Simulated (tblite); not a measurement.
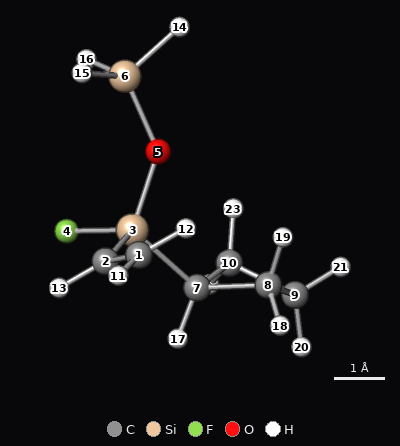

Figure 1. The structure as given in the input (ball-and-stick view, seen at a tilt; atoms are numbered from 1 in the order of the input). Bond lengths as drawn: C–C 1.34 to 1.56 Å, C–H 1.07 to 1.10 Å, C–Si 1.85 to 1.91 Å, F–Si 1.62 Å, H–Si 1.47 to 1.48 Å and O–Si 1.66 Å.

## Geometry relaxation, with input and output: C6H13FOSi2 (part 1 of 2)

- system: C6H13FOSi2
- method: GFN2-xTB geometry optimisation, gas phase (tblite 0.8.0)

It belongs to a series of runs on one base structure; here: constitutional isomer.

**Input**
```
{"job": {"kind": "relax", "xc": "GFN2-xTB", "basis": "xTB"}, "charge": 0, "multiplicity": 1}
C     -2.686400    -1.332400     0.388700
C     -1.925700    -1.243900    -0.710700
Si    -0.457600    -0.142600    -0.937200
F     -0.183000    -0.097600    -2.528700
O     -0.791100     1.406500    -0.443800
Si    -1.633600     2.722800    -0.994500
C      1.091700    -0.871400    -0.095300
C      1.129000    -0.790500     1.458300
C      2.644300    -0.535500     1.329900
C      2.343700     0.027700    -0.076000
H     -3.536100    -2.022500     0.418900
H     -2.531200    -0.721300     1.274400
H     -2.131800    -1.872600    -1.552600
H     -1.601000     3.774400     0.051000
H     -3.041000     2.358400    -1.261000
H     -1.001200     3.258700    -2.210600
H      1.297500    -1.880300    -0.468100
H      0.850100    -1.719100     1.982600
H      0.576900     0.047100     1.908700
H      3.252600    -1.442600     1.330700
H      3.057800     0.182600     2.050200
H      3.102500    -0.196400    -0.836300
H      2.169000     1.117700    -0.068700
```

The first line tells a small driver script what to run in tblite; the rest is the geometry in Å.

Run on 1 CPU thread, shared host.

Launched with:
```bash
OMP_NUM_THREADS=1 python <driver script> task.json out
```

**The program's output**
```
step      E/eV     max force
  0    -866.20651    1.733
  1    -866.32133    0.893
  2    -866.37783    0.796
  3    -866.41898    0.488
  4    -866.43564    0.302
  5    -866.44319    0.275
  6    -866.45343    0.221
  7    -866.46292    0.192
  8    -866.47047    0.165
  9    -866.47546    0.163
 10    -866.47912    0.122
 11    -866.48203    0.121
 12    -866.48442    0.111
 13    -866.48627    0.106
 14    -866.48787    0.088
 15    -866.48929    0.081
 16    -866.49041    0.072
 17    -866.49121    0.058
 18    -866.49187    0.045
 19    -866.49256    0.057
 20    -866.49339    0.077
 21    -866.49446    0.081
 22    -866.49578    0.084
 23    -866.49728    0.088
 24    -866.49882    0.099
 25    -866.50034    0.105
 26    -866.50195    0.110
 27    -866.50391    0.109
 28    -866.50648    0.133
 29    -866.50976    0.162
 30    -866.51326    0.150
 31    -866.51604    0.104
 32    -866.51789    0.085
 33    -866.51913    0.087
 34    -866.52018    0.103
 35    -866.52144    0.117
 36    -866.52311    0.099
 37    -866.52511    0.098
 38    -866.52699    0.088
 39    -866.52819    0.082
 40    -866.52919    0.114
 41    -866.53046    0.096
 42    -866.53375    0.066
 43    -866.53529    0.078
 44    -866.53638    0.062
 45    -866.53736    0.064
 46    -866.53848    0.067
 47    -866.53968    0.072
 48    -866.54065    0.074
 49    -866.54144    0.067
 50    -866.54223    0.061
 51    -866.54311    0.066
 52    -866.54398    0.072
 53    -866.54458    0.070
 54    -866.54494    0.040
 55    -866.54517    0.032
 56    -866.54543    0.032
 57    -866.54563    0.040
 58    -866.54585    0.036
 59    -866.54603    0.027
 60    -866.54620    0.028
 61    -866.54638    0.028
 62    -866.54654    0.026
 63    -866.54666    0.018
 64    -866.54676    0.019
 65    -866.54687    0.021
 66    -866.54699    0.020
 67    -866.54712    0.021
 68    -866.54727    0.022
 69    -866.54742    0.028
 70    -866.54760    0.031
 71    -866.54781    0.028
 72    -866.54807    0.030
 73    -866.54838    0.038
 74    -866.54868    0.045
 75    -866.54892    0.038
 76    -866.54909    0.027
 77    -866.54923    0.022
 78    -866.54935    0.023
 79    -866.54947    0.023
 80    -866.54959    0.019
 81    -866.54974    0.022
 82    -866.54989    0.021
 83    -866.55005    0.025
 84    -866.55018    0.027
 85    -866.55032    0.028
 86    -866.55049    0.027
 87    -866.55070    0.029
 88    -866.55092    0.033
 89    -866.55114    0.034
 90    -866.55140    0.031
 91    -866.55169    0.031
 92    -866.55198    0.035
 93    -866.55223    0.047
 94    -866.55240    0.040
 95    -866.55255    0.032
 96    -866.55269    0.022
 97    -866.55294    0.026
 98    -866.55307    0.031
 99    -866.55336    0.032
100    -866.55353    0.029
101    -866.55366    0.025
102    -866.55380    0.030
103    -866.55398    0.037
104    -866.55424    0.035
105    -866.55451    0.037
106    -866.55480    0.044
107    -866.55508    0.051
108    -866.55555    0.048
109    -866.55619    0.094
110    -866.55612    0.150
111    -866.55718    0.080
112    -866.55758    0.050
113    -866.55819    0.042
114    -866.55737    0.228
115    -866.55961    0.080
116    -866.56041    0.035
117    -866.56110    0.067
118    -866.56161    0.094
119    -866.56229    0.055
120    -866.56295    0.044
121    -866.56343    0.052
122    -866.56387    0.043
123    -866.56423    0.076
124    -866.56465    0.056
125    -866.56505    0.060
126    -866.56538    0.042
127    -866.56563    0.046
128    -866.56616    0.052
129    -866.56659    0.038
130    -866.56692    0.033
131    -866.56708    0.026
132    -866.56719    0.027
133    -866.56728    0.019
134    -866.56737    0.018
135    -866.56745    0.018
136    -866.56754    0.019
137    -866.56761    0.020
138    -866.56768    0.017
139    -866.56773    0.019
140    -866.56779    0.017
141    -866.56784    0.013
142    -866.56787    0.013
143    -866.56790    0.014
144    -866.56794    0.013
145    -866.56798    0.014
146    -866.56805    0.019
147    -866.56813    0.023
148    -866.56825    0.025
149    -866.56836    0.023
150    -866.56846    0.023
151    -866.56855    0.028
152    -866.56864    0.026
153    -866.56878    0.023
154    -866.56899    0.027
155    -866.56927    0.030
156    -866.56957    0.042
157    -866.56985    0.043
158    -866.57008    0.036
159    -866.57030    0.036
160    -866.57049    0.032
161    -866.57065    0.037
162    -866.57077    0.030
163    -866.57088    0.025
164    -866.57097    0.025
165    -866.57109    0.036
166    -866.57125    0.041
167    -866.57145    0.045
168    -866.57168    0.037
169    -866.57191    0.030
170    -866.57210    0.041
171    -866.57231    0.047
172    -866.57253    0.048
173    -866.57277    0.043
174    -866.57296    0.032
175    -866.57321    0.028
176    -866.57337    0.041
177    -866.57350    0.037
178    -866.57361    0.029
179    -866.57372    0.015
180    -866.57378    0.019
181    -866.57384    0.018
182    -866.57388    0.014
183    -866.57391    0.012
184    -866.57395    0.009
```

**Trajectory as extended XYZ (Å, eV, eV/Å), 10 of the 185 frames kept, from step=0 to step=184**
```
23
Properties=species:S:1:pos:R:3:forces:R:3 step=0 energy=-866.20651
C    -2.6864   -1.3324    0.3887   -0.0120  -0.2080  -0.6650
C    -1.9257   -1.2439   -0.7107   -0.7550  -0.0110   1.0940
Si   -0.4576   -0.1426   -0.9372    0.3600   0.8210   0.5690
F    -0.1830   -0.0976   -2.5287    0.0290   0.1130  -0.1780
O    -0.7911    1.4065   -0.4438   -0.0980  -0.2760  -0.6290
Si   -1.6336    2.7228   -0.9945    0.0110   0.0660   0.1300
C     1.0917   -0.8714   -0.0953   -0.9250   1.4470   0.2330
C     1.1290   -0.7905    1.4583    0.3000  -1.2040   0.0720
C     2.6443   -0.5355    1.3299   -0.3350   1.0760   0.3430
C     2.3437    0.0277   -0.0760    1.0640  -0.5800  -0.1480
H    -3.5361   -2.0225    0.4189    0.3700   0.3050   0.1060
H    -2.5312   -0.7213    1.2744    0.0310  -0.1860  -0.3680
H    -2.1318   -1.8726   -1.5526   -0.2810  -0.3270  -0.1920
H    -1.6010    3.7744    0.0510    0.1580  -0.4820  -0.0770
H    -3.0410    2.3584   -1.2610    0.3010  -0.0770   0.0590
H    -1.0012    3.2587   -2.2106   -0.0150  -0.2060   0.1440
H     1.2975   -1.8803   -0.4681    0.0970   0.2820   0.2230
H     0.8501   -1.7191    1.9826   -0.0090   0.3090  -0.1070
H     0.5769    0.0471    1.9087    0.2700  -0.2630  -0.4540
H     3.2526   -1.4426    1.3307   -0.2310   0.1490  -0.1080
H     3.0578    0.1826    2.0502    0.0410  -0.2150  -0.1200
H     3.1025   -0.1964   -0.8363   -0.1590   0.1210   0.0450
H     2.1690    1.1177   -0.0687   -0.2110  -0.6540   0.0300
23
Properties=species:S:1:pos:R:3:forces:R:3 step=20 energy=-866.49339
C    -2.7183   -1.3370    0.3709    0.0150  -0.0010  -0.0240
C    -1.9745   -1.2555   -0.7220    0.0290  -0.0010  -0.0150
Si   -0.4851   -0.1282   -0.9440   -0.0160  -0.0070   0.0010
F    -0.1838   -0.0872   -2.5404   -0.0070  -0.0290   0.0350
O    -0.8059    1.4003   -0.5261   -0.0060   0.0040  -0.0450
Si   -1.6267    2.7272   -1.0083   -0.0110   0.0240  -0.0010
C     1.0629   -0.7676   -0.0706   -0.0250  -0.0250  -0.0520
C     1.1469   -0.8091    1.4678   -0.0410  -0.0140  -0.0430
C     2.6399   -0.4842    1.3537   -0.0050   0.0350  -0.0060
C     2.3854    0.0281   -0.0679   -0.0530  -0.0140  -0.0540
H    -3.5472   -2.0229    0.4545   -0.0270   0.0140   0.0010
H    -2.5309   -0.7158    1.2313    0.0090   0.0030  -0.0020
H    -2.2127   -1.9072   -1.5546   -0.0070  -0.0010   0.0150
H    -1.4778    3.6079    0.1456    0.0120  -0.0030   0.0120
H    -3.0146    2.3396   -1.2638    0.0140   0.0140   0.0230
H    -1.0022    3.2481   -2.2228    0.0060  -0.0060   0.0370
H     1.2616   -1.7705   -0.4575    0.0260  -0.0250   0.0080
H     0.8705   -1.7469    1.9447    0.0150  -0.0290   0.0140
H     0.5883    0.0023    1.9293   -0.0080   0.0140  -0.0090
H     3.2489   -1.3865    1.3514    0.0290   0.0180   0.0400
H     3.0450    0.2270    2.0677    0.0400   0.0320   0.0530
H     3.1084   -0.2379   -0.8357    0.0240  -0.0020   0.0100
H     2.2169    1.1029   -0.0933   -0.0140  -0.0040   0.0000
23
Properties=species:S:1:pos:R:3:forces:R:3 step=41 energy=-866.53046
C    -2.7621   -1.2872    0.3441   -0.0240   0.0000   0.0050
C    -2.0152   -1.3288   -0.7490   -0.0060   0.0230   0.0150
Si   -0.4663   -0.2994   -1.0369   -0.0410   0.0250  -0.0100
F    -0.1490   -0.3997   -2.6243   -0.0130   0.0110  -0.0360
O    -0.7725    1.2628   -0.7564    0.0280  -0.0260   0.0160
Si   -1.5065    2.7099   -0.8809    0.0110  -0.0010   0.0280
C     1.0937   -0.8591   -0.1219   -0.0470  -0.0160   0.0220
C     1.1251   -0.8408    1.4199    0.0000   0.0040   0.0300
C     2.5504   -0.2810    1.3672    0.0110   0.0170   0.0100
C     2.3521    0.0349   -0.1184    0.0020   0.0310  -0.0050
H    -3.6681   -1.8680    0.4394    0.0390   0.0040   0.0500
H    -2.5059   -0.6645    1.1876   -0.0230  -0.0180  -0.0570
H    -2.3339   -1.9818   -1.5537    0.0550   0.0310   0.0000
H    -1.1935    3.3583    0.3920    0.0350   0.0000  -0.0060
H    -2.9496    2.5138   -1.0259    0.0320  -0.0520  -0.0200
H    -0.9322    3.3974   -2.0357    0.0050  -0.0300   0.0290
H     1.3662   -1.8556   -0.4740   -0.0110  -0.0460  -0.0240
H     0.9992   -1.8017    1.9146   -0.0270  -0.0140   0.0000
H     0.4262   -0.1265    1.8479   -0.0610   0.0030  -0.0090
H     3.3095   -1.0407    1.5343    0.0300  -0.0480   0.0270
H     2.7516    0.5693    2.0134    0.0340   0.0340   0.0400
H     3.1513   -0.2688   -0.7901    0.0090   0.0160  -0.0320
H     2.1247    1.0841   -0.2833   -0.0390   0.0520  -0.0700
23
Properties=species:S:1:pos:R:3:forces:R:3 step=61 energy=-866.54638
C    -2.7759   -1.2577    0.3275    0.0080  -0.0100   0.0100
C    -2.0294   -1.3486   -0.7620    0.0060   0.0000  -0.0030
Si   -0.4603   -0.3672   -1.0839    0.0230  -0.0060   0.0030
F    -0.1784   -0.4862   -2.6765    0.0020   0.0070  -0.0070
O    -0.6743    1.2071   -0.8019   -0.0120  -0.0100   0.0020
Si   -1.3869    2.6668   -0.7850   -0.0090   0.0010  -0.0050
C     1.0940   -0.9118   -0.1500    0.0000   0.0040   0.0020
C     1.0887   -0.8407    1.3927   -0.0030   0.0090  -0.0070
C     2.4659   -0.1660    1.3547    0.0040   0.0090  -0.0070
C     2.3031    0.0514   -0.1544   -0.0050  -0.0070  -0.0130
H    -3.6758   -1.8373    0.4621   -0.0200  -0.0050   0.0030
H    -2.5178   -0.5950    1.1366    0.0000   0.0240   0.0110
H    -2.3424   -2.0333   -1.5403    0.0140  -0.0140  -0.0080
H    -1.0052    3.2260    0.5117    0.0020   0.0010  -0.0040
H    -2.8318    2.4681   -0.8954    0.0090   0.0130   0.0010
H    -0.8421    3.4214   -1.9116   -0.0010  -0.0190   0.0200
H     1.4033   -1.9068   -0.4769   -0.0040   0.0130  -0.0050
H     1.0319   -1.7945    1.9150   -0.0030   0.0070  -0.0190
H     0.3143   -0.1819    1.7795   -0.0080   0.0080   0.0030
H     3.2770   -0.8507    1.5963    0.0000  -0.0070  -0.0010
H     2.5750    0.7338    1.9572   -0.0050  -0.0030   0.0030
H     3.1420   -0.2419   -0.7820    0.0040  -0.0160   0.0070
H     2.0202    1.0720   -0.4034   -0.0020   0.0030   0.0100
```

Run time: the GFN2-xTB geometry optimisation behind this (23 atoms in its input) took 3.6 s (wall time) on one thread of Arm Neoverse N1, with a peak memory of 0.19 GiB. The machine was shared, so the time is rough.
